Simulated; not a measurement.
Geometry relaxation, with input and output: Sr₂GdReO₆ (part 1 of 2)

The run: geometry relaxation of Sr₂GdReO₆ (10 atoms in the cell). Method and program: DFT, PBEsol, plane waves, PAW, Ueff = 20 eV on Gd f, spin-polarised.

The structure was built on a prototype by a generator; it need not be a known phase. Some settings of this run were made unusual or wrong on purpose.

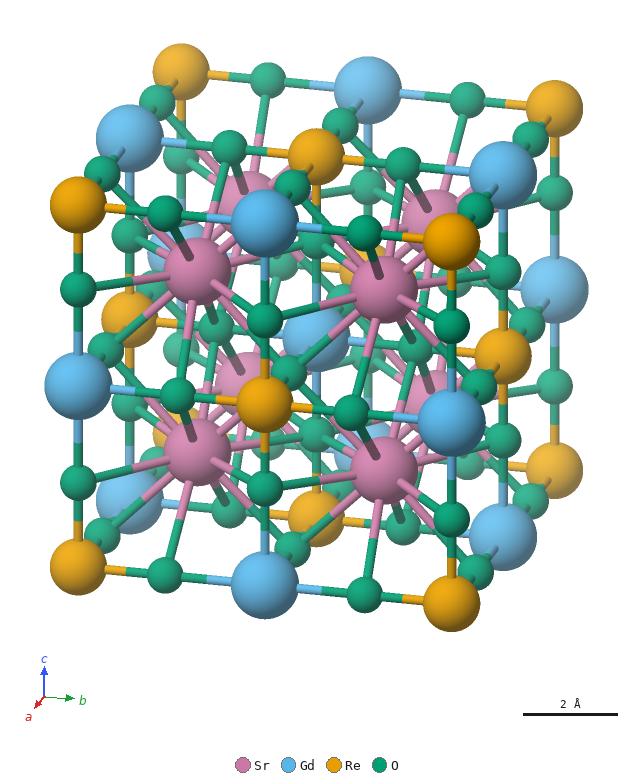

The input geometry (ball-and-stick view of the cell 4 times as large as that of the calculation, set on its symmetry axes, seen at an oblique angle). An atom can appear more than once, as a periodic image.

## Input
```yaml
crystal:
  lattice:
    - [0.0, 4.1412472975, 4.1412472975]
    - [4.1412472975, 0.0, 4.1412472975]
    - [4.1412472975, 4.1412472975, 0.0]
  atoms:
    - { symbol: Sr, position: [0.25, 0.25, 0.25] }
    - { symbol: Sr, position: [0.75, 0.75, 0.75] }
    - { symbol: Gd, position: [0.5, 0.5, 0.5], spin: 7.49 }
    - { symbol: Re, position: [0.0, 0.0, 0.0] }
    - { symbol: O, position: [0.7672594156, 0.2327405844, 0.2327405844] }
    - { symbol: O, position: [0.2327405844, 0.7672594156, 0.7672594156] }
    - { symbol: O, position: [0.2327405844, 0.7672594156, 0.2327405844] }
    - { symbol: O, position: [0.7672594156, 0.2327405844, 0.7672594156] }
    - { symbol: O, position: [0.2327405844, 0.2327405844, 0.7672594156] }
    - { symbol: O, position: [0.7672594156, 0.7672594156, 0.2327405844] }
basis:
  ecutwfc: 420
kpoints:
  mp_grid: { grid: [6, 6, 6] }
hamiltonian:
  xc: pbesol
  hubbard: { sites: [{ species: Gd, l: f, u_eff: 20.0 }] }
scf:
  occupations: { method: gaussian, width: 0.05 }
  lower_state_search: "off"
  max_iter: 80
output:
  forces: true
  eigenvalues: true
  stress: true
magnetization:
  spin_polarized: true
relax:
  adjacent_minimum: "off"
  f_tol: 0.005
  max_steps: 80
  cell: { stress_tol: 0.05 }
```

Run as:
```bash
dft run input.yaml --threads 8 --pin off --max-ram 14336MiB --backend cpu --events-out ev --progress --plain --runs-dir out
```

## Log
```
The last accepted step is kept in [file] (removed where the run ends without a failure and the disk answers)
Sr: projections on atomic orbitals take those of the free atom [Ar 3d10] 4s2 4p6 5s2, of charge +0.00 (hamiltonian.pseudopotentials.projection_atoms); the dataset's partial waves leave at most 2.8e-6 of an orbital's norm unspanned inside its sphere
Gd: projections on atomic orbitals take those of the free atom [Kr 4d10] 4f7 5s2 5p6 5d1 6s2, of charge +0.00 (hamiltonian.pseudopotentials.projection_atoms); the dataset's partial waves leave at most 2.5e-4 of an orbital's norm unspanned inside its sphere
Re: projections on atomic orbitals take those of the free atom [Kr 4d10 4f14] 5s2 5p6 5d5 6s2, of charge +0.00 (hamiltonian.pseudopotentials.projection_atoms); the dataset's partial waves leave at most 7.1e-5 of an orbital's norm unspanned inside its sphere
O: projections on atomic orbitals take those of the free atom [He] 2s2 2p4, of charge +0.00 (hamiltonian.pseudopotentials.projection_atoms); the dataset's partial waves leave at most 1.9e-8 of an orbital's norm unspanned inside its sphere
Engine: dft, aarch64-unknown-linux-gnu
Pseudopotentials: kind: paw
Pseudopotential: Sr, paw, valence charge 10, recommended cutoff 420 eV (normal), Sr.paw
Pseudopotential: Gd, paw, valence charge 18, recommended cutoff 420 eV (normal), Gd.paw
Pseudopotential: Re, paw, valence charge 15, recommended cutoff 420 eV (normal), Re.paw
Pseudopotential: O, paw, valence charge 6, recommended cutoff 420 eV (normal), O.paw
Functional definition: PBEsol
  exchange = pbesol_x
  correlation = pbesol_c
Crystal: 10 atoms, lattice volume = 142.044 Å³
Basis set: ecut = 420 eV, 2733 PW (Γ), exchange–correlation on 80×80×80 points (8 copies of the dense FFT grid, shifted against one another)
Bands: 59, of which v1, the nominal top of the filled ones, is band 45 counted from 1 (44 counted from 0)
Symmetry: 48 space group operations
Space group: Fm-3m (ITA 225), of the structure as read, at distance tolerance 5.2e-5 Å
Magnetic group: BNS 225.116 (UNI 1618), of the structure as read, at distance tolerance 5.2e-5 Å
k-points: 16 of 216
Non-local potential: Sr, projectors of the file, l = 0: 3, l = 1: 2, l = 2: 2
Non-local potential: Gd, projectors of the file, l = 0: 3, l = 1: 2, l = 2: 2, l = 3: 3
Non-local potential: Re, projectors of the file, l = 0: 3, l = 1: 2, l = 2: 2, l = 3: 1
Non-local potential: O, projectors of the file, l = 0: 2, l = 1: 2, l = 2: 1
PAW form: soft (Blöchl's): semilocal exchange-correlation on the pseudo side does not see the compensation charge
PAW frozen core: Sr, regenerated for the run's functional, and the local potential with it (the file was generated under x = pbe(κ = 0.804, μ = 0.2195149727645171), c = pbe(β = 0.06672455060314922))
PAW frozen core: Gd, regenerated for the run's functional, and the local potential with it (the file was generated under x = pbe(κ = 0.804, μ = 0.2195149727645171), c = pbe(β = 0.06672455060314922))
PAW frozen core: Re, regenerated for the run's functional, and the local potential with it (the file was generated under x = pbe(κ = 0.804, μ = 0.2195149727645171), c = pbe(β = 0.06672455060314922))
PAW frozen core: O, regenerated for the run's functional, and the local potential with it (the file was generated under x = pbe(κ = 0.804, μ = 0.2195149727645171), c = pbe(β = 0.06672455060314922))
PAW one-centre angular grid: Sr, 110 points (default); XC on 64 Gauss nodes
PAW one-centre angular grid: Gd, 590 points (default); XC on 64 Gauss nodes
PAW one-centre angular grid: Re, 590 points (default); XC on 64 Gauss nodes
PAW one-centre angular grid: O, 110 points (default); XC on 64 Gauss nodes
Initial density: superposition of atomic densities (chi_scale 0.1, normalization cell, long waves kept (reshape's long-wave potential 0.02 eV rms))
Starting moments: Σ|m| = 7.49 μB on 1 of 10 sites
Initial wavefunctions: pseudopotential atomic-orbital guess
Functional: x = pbesol(κ = 0.804, μ = 0.12345679012345678), c = pbesol(β = 0.046)
SCF iter   1: F=—  HF=-30326.897180 eV  |F-HF|=—  |Δ(HF+E_count)|=         —  Δρ=1.34e-1 (↑1.29e-1 ↓1.34e-1)  dr2=3.10e1  dr2_m=1.98e1  M=7.873 μB ∫|m|=8.211 μB  β_m=1.00  ethr=3.10e-3  ⟨swp⟩=13.3  Hψ=10665  notcnv=0  defer=4
preconditioner: auto → Resta (q_TF=auto, 2.524 Å⁻¹)  ε∞=4.2  [insulator: Δε(μ)=0.107 eV  Ē_g=14.827 eV  σ=0.050 eV  W_gap=0.73  n_scr=50 (ndim 8)  ℏωp=26.4 eV  f_vac=0.000  D(μ)=2.43/eV (n_scr^D=14)  ε∞_Penn≈4.2]
spin=Collinear: Resta preconditioning applied to the charge; magnetization (m = ρ↑ − ρ↓) channel mixes plain (no charge-response kernel on spin).
SCF iter   2: F=—  HF=-30319.245025 eV  |F-HF|=—  |Δ(HF+E_count)|=    7.65e0  Δρ=2.36e-2 (↑2.19e-2 ↓2.36e-2)  dr2=3.33e0  dr2_m=1.35e-1  M=7.288 μB ∫|m|=7.597 μB  β_m=1.00  ethr=3.10e-3  ⟨swp⟩=3.6  Hψ=4167  notcnv=0  defer=179
preconditioner: auto → Kerker (q_TF=auto, 2.524 Å⁻¹)  [metal: Δε(μ)=0.010 eV  Ē_g=15.287 eV  σ=0.050 eV  W_gap=0.11  n_scr=50 (ndim 8)  ℏωp=27.0 eV  f_vac=0.000  D(μ)=4.02/eV (n_scr^D=26)]
spin=Collinear: Kerker preconditioning applied to the charge; magnetization (m = ρ↑ − ρ↓) channel mixes plain (no charge-response kernel on spin).
SCF iter   3: F=—  HF=-30321.965310 eV  |F-HF|=—  |Δ(HF+E_count)|=    2.72e0  Δρ=1.20e-2 (↑1.20e-2 ↓1.06e-2)  dr2=7.43e-1  dr2_m=6.02e-3  M=7.217 μB ∫|m|=7.425 μB  β_m=1.00  ethr=3.10e-3  ⟨swp⟩=3.5  Hψ=3124  notcnv=0  defer=179
SCF iter   4: F=—  HF=-30323.609982 eV  |F-HF|=—  |Δ(HF+E_count)|=    1.64e0  Δρ=5.46e-3 (↑5.46e-3 ↓4.84e-3)  dr2=2.13e-1  dr2_m=1.01e-3  M=7.192 μB ∫|m|=7.345 μB  β_m=0.30  ethr=8.35e-4  ⟨swp⟩=4.4  Hψ=4045  notcnv=0  defer=173
SCF iter   5: F=—  HF=-30324.337203 eV  |F-HF|=—  |Δ(HF+E_count)|=   7.27e-1  Δρ=2.63e-3 (↑2.63e-3 ↓2.35e-3)  dr2=1.94e-2  dr2_m=1.40e-3  M=7.195 μB ∫|m|=7.343 μB  β_m=0.30  ethr=2.39e-4  ⟨swp⟩=3.5  Hψ=3733  notcnv=0  defer=173
Mixer restart at iter 5: flushing history
spin-set hold released at iteration 5 (site moments contracting): the magnetisation degrees of freedom join the quasi-Newton model from the next iteration; the mixer history was flushed
SCF iter   6: F=—  HF=-30324.696347 eV  |F-HF|=—  |Δ(HF+E_count)|=   3.59e-1  Δρ=2.13e-3 (↑2.13e-3 ↓2.00e-3)  dr2=1.22e-2  dr2_m=1.60e-3  M=7.193 μB ∫|m|=7.336 μB  β_m=0.65  ethr=2.18e-5  ⟨swp⟩=2.0  Hψ=2475  notcnv=0  defer=171
SCF iter   7: F=—  HF=-30325.052085 eV  |F-HF|=—  |Δ(HF+E_count)|=   3.56e-1  Δρ=9.66e-4 (↑9.66e-4 ↓6.05e-4)  dr2=1.56e-3  dr2_m=5.19e-4  M=7.190 μB ∫|m|=7.317 μB  β_m=0.72  ethr=1.37e-5  ⟨swp⟩=2.2  Hψ=3352  notcnv=0  defer=171
SCF iter   8: F=—  HF=-30325.052552 eV  |F-HF|=—  |Δ(HF+E_count)|=   4.67e-4  Δρ=3.50e-4 (↑3.09e-4 ↓3.50e-4)  dr2=5.74e-4  dr2_m=3.08e-5  M=7.189 μB ∫|m|=7.316 μB  β_m=0.81  ethr=1.75e-6  ⟨swp⟩=2.2  Hψ=2696  notcnv=0  defer=171
SCF iter   9: F=—  HF=-30325.052802 eV  |F-HF|=—  |Δ(HF+E_count)|=   2.50e-4  Δρ=2.06e-4 (↑2.06e-4 ↓1.75e-4)  dr2=2.34e-4  dr2_m=4.17e-6  M=7.188 μB ∫|m|=7.315 μB  β_m=0.82  ethr=6.45e-7  ⟨swp⟩=2.4  Hψ=3025  notcnv=0  defer=171
SCF iter  10: F=—  HF=-30325.052852 eV  |F-HF|=—  |Δ(HF+E_count)|=   5.03e-5  Δρ=6.48e-5 (↑5.90e-5 ↓6.48e-5)  dr2=2.95e-5  dr2_m=6.09e-7  M=7.186 μB ∫|m|=7.313 μB  β_m=0.91  ethr=2.63e-7  ⟨swp⟩=2.8  Hψ=2892  notcnv=0  defer=171
SCF iter  11: F=—  HF=-30325.052861 eV  |F-HF|=—  |Δ(HF+E_count)|=   8.29e-6  Δρ=5.22e-5 (↑5.22e-5 ↓4.18e-5)  dr2=1.33e-5  dr2_m=6.21e-7  M=7.185 μB ∫|m|=7.312 μB  β_m=0.79  ethr=3.32e-8  ⟨swp⟩=2.3  Hψ=3209  notcnv=0  defer=171
SCF iter  12: F=—  HF=-30325.052858 eV  |F-HF|=—  |Δ(HF+E_count)|=   2.58e-6  Δρ=2.37e-5 (↑2.16e-5 ↓2.37e-5)  dr2=9.53e-7  dr2_m=5.76e-7  M=7.183 μB ∫|m|=7.310 μB  β_m=0.90  ethr=1.50e-8  ⟨swp⟩=2.3  Hψ=3173  notcnv=0  defer=171
SCF iter  13: F=—  HF=-30325.052859 eV  |F-HF|=—  |Δ(HF+E_count)|=   1.20e-6  Δρ=2.42e-5 (↑2.42e-5 ↓2.25e-5)  dr2=4.24e-8  dr2_m=6.99e-7  M=7.179 μB ∫|m|=7.308 μB  β_m=0.95  ethr=1.12e-10  ⟨swp⟩=17.0  Hψ=13306  notcnv=0
SCF iter  14: F=—  HF=-30325.052860 eV  |F-HF|=—  |Δ(HF+E_count)|=   9.44e-7  Δρ=2.50e-5 (↑2.42e-5 ↓2.50e-5)  dr2=5.56e-9  dr2_m=7.85e-7  M=7.177 μB ∫|m|=7.306 μB  β_m=0.97  ethr=4.76e-11  ⟨swp⟩=5.1  Hψ=6075  notcnv=0
SCF iter  15: F=—  HF=-30325.052861 eV  |F-HF|=—  |Δ(HF+E_count)|=   6.89e-7  Δρ=2.58e-5 (↑2.51e-5 ↓2.58e-5)  dr2=4.99e-9  dr2_m=8.43e-7  M=7.176 μB ∫|m|=7.305 μB  β_m=0.99  ethr=6.24e-12  ⟨swp⟩=6.0  Hψ=6845  notcnv=0
SCF iter  16: F=—  HF=-30325.052857 eV  |F-HF|=—  |Δ(HF+E_count)|=   4.40e-6  Δρ=1.84e-5 (↑1.84e-5 ↓1.83e-5)  dr2=7.71e-9  dr2_m=4.35e-7  M=7.186 μB ∫|m|=7.313 μB  β_m=0.61  ethr=5.61e-12  ⟨swp⟩=8.9  Hψ=8927  notcnv=0
SCF iter  17: F=-30325.052854 eV  HF=-30325.052854 eV  |F-HF|=5.45e-8  |Δ(HF+E_count)|=   2.99e-6  Δρ=8.32e-6 (↑8.32e-6 ↓8.28e-6)  dr2=5.64e-9  dr2_m=8.80e-8  M=7.198 μB ∫|m|=7.322 μB  ethr=5.61e-12  ⟨swp⟩=9.4  Hψ=9410  notcnv=0
SCF 1 converged in 17 iterations: F = -30325.052854 eV  dr2 = 5.64e-9
  greatest PAW one-centre occupation: 1.000 electrons in one spin orbital (limit 2), on the Re atom at site 3 (counted from 0), in its partial waves of l = 0
relax step   1: F+E_penalty+E_count = -30325.05285359 eV  Δ(F+E_penalty+E_count) = +0.000e0 eV  max|allowed force component| = 1.282e-1 eV/Å  Δτ_max = 0.0000 Å  P = +0.877 GPa  Ω = 142.044 Å³  (17 SCF iters, dr2 threshold 1.00e-7 eV, accepted)
Crystal: 10 atoms, lattice volume = 143.711 Å³
Basis set: ecut = 420 eV, 2741 PW (Γ), exchange–correlation on 80×80×80 points (8 copies of the dense FFT grid, shifted against one another)
Initial density: handed on by an earlier stage of this run
Starting moments: Σ|m| = 7.49 μB on 1 of 10 sites; this step starts from the density that it was given
Initial wavefunctions: those handed on with the density
iter 1 solved again at ethr=4.80e-6 eV; its pass at ethr=3.10e-3 eV (dr2=4.27e-3 eV) is discarded
SCF iter   1: F=—  HF=-30325.049090 eV  |F-HF|=—  |Δ(HF+E_count)|=         —  Δρ=1.17e-3 (↑1.17e-3 ↓1.16e-3)  dr2=4.10e-3  dr2_m=1.30e-3  M=7.198 μB ∫|m|=7.320 μB  β_m=0.30  ethr=4.80e-6  ⟨swp⟩=2.9  Hψ=8811  notcnv=0
preconditioner: auto → Kerker (q_TF=auto, 2.519 Å⁻¹)  [metal: Δε(μ)=0.017 eV  Ē_g=15.162 eV  σ=0.050 eV  W_gap=0.19  n_scr=50 (ndim 8)  ℏωp=26.8 eV  f_vac=0.004  D(μ)=5.05/eV (n_scr^D=50)]
spin=Collinear: Kerker preconditioning applied to the charge; magnetization (m = ρ↑ − ρ↓) channel mixes plain (no charge-response kernel on spin).
SCF iter   2: F=—  HF=-30325.048924 eV  |F-HF|=—  |Δ(HF+E_count)|=   1.66e-4  Δρ=8.34e-4 (↑8.34e-4 ↓8.32e-4)  dr2=2.20e-3  dr2_m=6.72e-4  M=7.199 μB ∫|m|=7.322 μB  β_m=0.65  ethr=4.60e-6  ⟨swp⟩=1.3  Hψ=1942  notcnv=0
SCF iter   3: F=—  HF=-30325.048725 eV  |F-HF|=—  |Δ(HF+E_count)|=   1.99e-4  Δρ=1.68e-4 (↑1.68e-4 ↓1.40e-4)  dr2=2.15e-4  dr2_m=5.92e-6  M=7.203 μB ∫|m|=7.327 μB  β_m=0.65  ethr=2.47e-6  ⟨swp⟩=2.1  Hψ=3387  notcnv=0
SCF iter   4: F=—  HF=-30325.048680 eV  |F-HF|=—  |Δ(HF+E_count)|=   4.50e-5  Δρ=8.08e-5 (↑5.23e-5 ↓8.08e-5)  dr2=3.97e-5  dr2_m=2.01e-6  M=7.204 μB ∫|m|=7.329 μB  β_m=0.81  ethr=2.42e-7  ⟨swp⟩=2.1  Hψ=2893  notcnv=0
SCF iter   5: F=—  HF=-30325.048674 eV  |F-HF|=—  |Δ(HF+E_count)|=   5.92e-6  Δρ=4.28e-5 (↑4.28e-5 ↓3.67e-5)  dr2=7.26e-6  dr2_m=8.91e-7  M=7.207 μB ∫|m|=7.332 μB  β_m=0.84  ethr=4.46e-8  ⟨swp⟩=2.4  Hψ=3405  notcnv=0
SCF iter   6: F=—  HF=-30325.048674 eV  |F-HF|=—  |Δ(HF+E_count)|=   4.93e-8  Δρ=3.07e-5 (↑2.76e-5 ↓3.07e-5)  dr2=1.07e-6  dr2_m=9.38e-7  M=7.209 μB ∫|m|=7.334 μB  β_m=0.91  ethr=8.16e-9  ⟨swp⟩=2.7  Hψ=3055  notcnv=0
SCF iter   7: F=—  HF=-30325.048675 eV  |F-HF|=—  |Δ(HF+E_count)|=   1.25e-6  Δρ=3.10e-5 (↑3.10e-5 ↓2.93e-5)  dr2=1.31e-7  dr2_m=1.17e-6  M=7.212 μB ∫|m|=7.336 μB  β_m=0.95  ethr=1.12e-9  ⟨swp⟩=11.7  Hψ=10421  notcnv=0
SCF iter   8: F=—  HF=-30325.048677 eV  |F-HF|=—  |Δ(HF+E_count)|=   1.93e-6  Δρ=3.38e-5 (↑3.34e-5 ↓3.38e-5)  dr2=1.03e-8  dr2_m=1.48e-6  M=7.215 μB ∫|m|=7.339 μB  β_m=0.98  ethr=1.47e-10  ⟨swp⟩=6.0  Hψ=6753  notcnv=0
SCF iter   9: F=—  HF=-30325.048677 eV  |F-HF|=—  |Δ(HF+E_count)|=   1.26e-7  Δρ=3.42e-5 (↑3.35e-5 ↓3.42e-5)  dr2=1.54e-8  dr2_m=1.50e-6  M=7.215 μB ∫|m|=7.339 μB  β_m=0.98  ethr=1.16e-11  ⟨swp⟩=3.0  Hψ=3868  notcnv=0
SCF iter  10: F=—  HF=-30325.048675 eV  |F-HF|=—  |Δ(HF+E_count)|=   1.54e-6  Δρ=3.13e-5 (↑3.05e-5 ↓3.13e-5)  dr2=1.05e-8  dr2_m=1.25e-6  M=7.213 μB ∫|m|=7.337 μB  β_m=0.20  ethr=1.16e-11  ⟨swp⟩=4.3  Hψ=5414  notcnv=0
SCF iter  11: F=-30325.048674 eV  HF=-30325.048673 eV  |F-HF|=5.47e-7  |Δ(HF+E_count)|=   2.41e-6  Δρ=2.61e-5 (↑2.55e-5 ↓2.61e-5)  dr2=2.14e-9  dr2_m=8.75e-7  M=7.208 μB ∫|m|=7.333 μB  ethr=1.16e-11  ⟨swp⟩=6.2  Hψ=7106  notcnv=0
SCF 2 converged in 11 iterations: F = -30325.048674 eV  dr2 = 2.14e-9
relax step   2: F+E_penalty+E_count = -30325.04867360 eV  Δ(F+E_penalty+E_count) = +4.180e-3 eV  max|allowed force component| = 8.216e-2 eV/Å  Δτ_max = 0.0073 Å  P = -0.729 GPa  Ω = 143.711 Å³  energy of the carried Pulay correction = -5.805e-3 eV  (11 SCF iters, dr2 threshold 1.00e-6 eV, accepted)
Crystal: 10 atoms, lattice volume = 142.966 Å³
iter 1 solved again at ethr=9.74e-7 eV; its pass at ethr=3.10e-3 eV (dr2=8.67e-4 eV) is discarded
SCF iter   1: F=—  HF=-30325.053822 eV  |F-HF|=—  |Δ(HF+E_count)|=         —  Δρ=5.19e-4 (↑5.16e-4 ↓5.19e-4)  dr2=8.10e-4  dr2_m=2.57e-4  M=7.208 μB ∫|m|=7.334 μB  β_m=0.30  ethr=9.74e-7  ⟨swp⟩=3.1  Hψ=8693  notcnv=0
preconditioner: auto → Kerker (q_TF=auto, 2.521 Å⁻¹)  [metal: Δε(μ)=0.020 eV  Ē_g=15.193 eV  σ=0.050 eV  W_gap=0.22  n_scr=50 (ndim 8)  ℏωp=26.9 eV  f_vac=0.003  D(μ)=5.02/eV (n_scr^D=50)]
spin=Collinear: Kerker preconditioning applied to the charge; magnetization (m = ρ↑ − ρ↓) channel mixes plain (no charge-response kernel on spin).
SCF iter   2: F=—  HF=-30325.053788 eV  |F-HF|=—  |Δ(HF+E_count)|=   3.42e-5  Δρ=3.73e-4 (↑3.66e-4 ↓3.73e-4)  dr2=4.26e-4  dr2_m=1.33e-4  M=7.208 μB ∫|m|=7.334 μB  β_m=0.65  ethr=9.10e-7  ⟨swp⟩=1.2  Hψ=1908  notcnv=0
SCF iter   3: F=—  HF=-30325.053750 eV  |F-HF|=—  |Δ(HF+E_count)|=   3.77e-5  Δρ=7.94e-5 (↑7.94e-5 ↓6.67e-5)  dr2=4.50e-5  dr2_m=1.80e-6  M=7.209 μB ∫|m|=7.334 μB  β_m=0.65  ethr=4.79e-7  ⟨swp⟩=2.1  Hψ=3297  notcnv=0
SCF iter   4: F=—  HF=-30325.053741 eV  |F-HF|=—  |Δ(HF+E_count)|=   9.17e-6  Δρ=3.38e-5 (↑3.32e-5 ↓3.38e-5)  dr2=7.56e-6  dr2_m=6.91e-7  M=7.210 μB ∫|m|=7.334 μB  β_m=0.82  ethr=5.06e-8  ⟨swp⟩=2.0  Hψ=2862  notcnv=0
SCF iter   5: F=—  HF=-30325.053741 eV  |F-HF|=—  |Δ(HF+E_count)|=   6.10e-7  Δρ=2.58e-5 (↑2.58e-5 ↓2.36e-5)  dr2=1.52e-6  dr2_m=5.16e-7  M=7.212 μB ∫|m|=7.335 μB  β_m=0.88  ethr=8.50e-9  ⟨swp⟩=2.6  Hψ=3414  notcnv=0
SCF iter   6: F=-30325.053741 eV  HF=-30325.053741 eV  |F-HF|=1.53e-7  |Δ(HF+E_count)|=   5.09e-7  Δρ=2.24e-5 (↑2.24e-5 ↓2.05e-5)  dr2=1.79e-7  dr2_m=5.67e-7  M=7.214 μB ∫|m|=7.337 μB  ethr=1.12e-9  ⟨swp⟩=11.3  Hψ=10036  notcnv=0
SCF 3 converged in 6 iterations: F = -30325.053741 eV  dr2 = 1.79e-7
relax step   3: F+E_penalty+E_count = -30325.05374131 eV  Δ(F+E_penalty+E_count) = -5.068e-3 eV  max|allowed force component| = 1.162e-3 eV/Å  Δτ_max = 0.0030 Å  P = -0.011 GPa  Ω = 142.966 Å³  energy of the carried Pulay correction = -3.220e-3 eV  (6 SCF iters, dr2 threshold 1.00e-6 eV, accepted)
Initial wavefunctions: pseudopotential atomic-orbital guess (no wavefunctions were taken with the density)
iter 1 solved again at ethr=6.83e-7 eV; its pass at ethr=3.10e-3 eV (dr2=6.08e-4 eV) is discarded
```

Time and hardware: the run behind this (10 atoms in its input) took 20 s on 8 threads of Arm Neoverse V2, with a peak memory of 0.94 GiB. The host was shared, so the time is rough. The program was a development build.
